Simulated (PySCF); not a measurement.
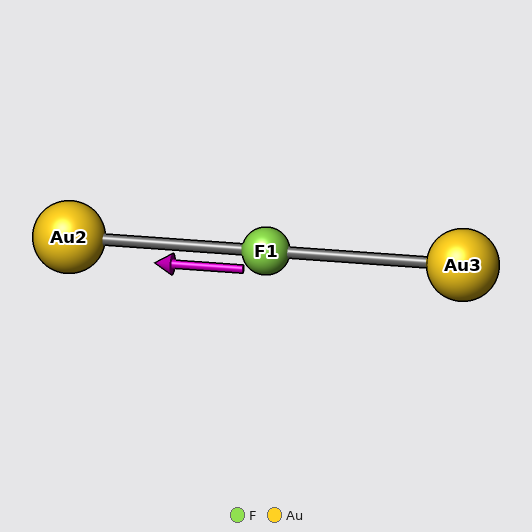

The arrows show one normal mode. Charge +1, singlet. Harmonic vibrations computed with RKS-based PBE0, F def2-TZVP, Au def2-TZVP with ECP60; scalar-relativistic core potentials; density fitting (PySCF 2.14.0) at a stationary point of the same level.

What kind of motion is it?

Mostly out-of-phase stretching of 2 Au–F bonds.

At what wavenumber does it lie?

485 cm⁻¹, symmetry σu+ in D∞h, infrared intensity 135 km/mol; it is mode 4 of 4 counted from the lowest.

The search tried a few shapes and spins; others may lie lower.

The PySCF run behind this (3 atoms in its input) took 44 s of wall time on 2 threads of Arm Neoverse V2. The host was shared with other jobs, which can slow a run.
